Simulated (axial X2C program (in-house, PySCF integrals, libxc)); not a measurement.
RfS: relativistic diatomic calculation

RfS, single determinant with Ω = 0. The distance is the PBE0 minimum at charge 0. Computed at this level: expectation values, HF and Kohn-Sham, two-component X2C with atomic mean-field Coulomb and Gaunt terms, Rf dyall-cv3z, S dyall-av3z (cores contracted) (axial X2C program (in-house, PySCF integrals, libxc)).

## The input
```
{"zs": [104, 16], "q": 0, "bas": ["dyall-cv3z", "dyall-av3z"], "r0": 2.34, "levels": ["PBE0", "HF", "TPSSh", "BHandHLYP", "PBE"], "nst": 3}
```

The line is the task of a batch: nuclear charges, charge, bases, the levels to run, a first guess of the distance and further settings. This report covers the levels named above. The log is that of the reference distance, started from orbitals converged before.

The run was one of a batch that the task file lists, launched with:
```bash
python <driver script> task.json out
```

## Log
```
two-component X2C + atomic mean field  PBE0
basis functions 284  fitting functions 1280  grid points 5079
iter        total energy     max residual
   1     -39038.866566524     7.08e-05
   2     -39038.866566524     4.25e-06
converged
one-electron -53483.44679414  Coulomb 14740.22018849  exact exchange -157.97803258  xc functional -486.34007510  nuclear repulsion 396.28752429  atomic mean-field constant -47.60937748
```

## Expectation values by level of theory

```csv
quantity,PBE0,HF,TPSSh,BHandHLYP,PBE
effective field for an electron dipole moment (GV/cm),–,–,–,–,–
field gradient at the first nucleus (a.u.),−14.0,−17.6,−13.8,−15.1,−13.3
field gradient at the second nucleus (a.u.),−0.693,−0.849,−0.679,−0.740,−0.663
"A∥/gI, first nucleus (MHz)",–,–,–,–,–
"A∥/gI, second nucleus (MHz)",–,–,–,–,–
```

Each column comes from one determinant, in a basis with contracted cores. A dash marks a value that vanishes by symmetry, wasn't computed or didn't converge. The spread over the levels shows only part of the uncertainty.

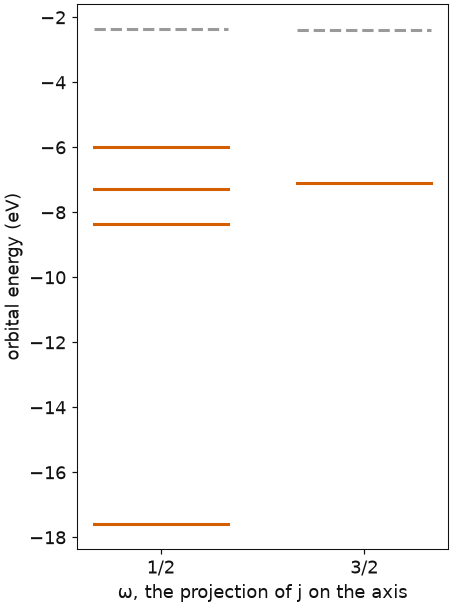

Orbital energies (PBE0) near the frontier at 2.22 Å, filled (solid) and empty (dashed); the Kramers partners at −ω are degenerate and not drawn. The highest filled spinor (1/2; 38 % Rf s, 30 % Rf d) lies at −6.00 eV, the lowest empty one (3/2; 93 % Rf d, 2 % S d) at −2.41 eV.

## Key numbers

```
   quantity                                                                 value
    outcome                                                             converged
   hardware  1 thread of Arm Neoverse V2, 24 GiB of memory available, shared host
  wall time                                                                 6.4 s
peak memory                                                              0.56 GiB
```
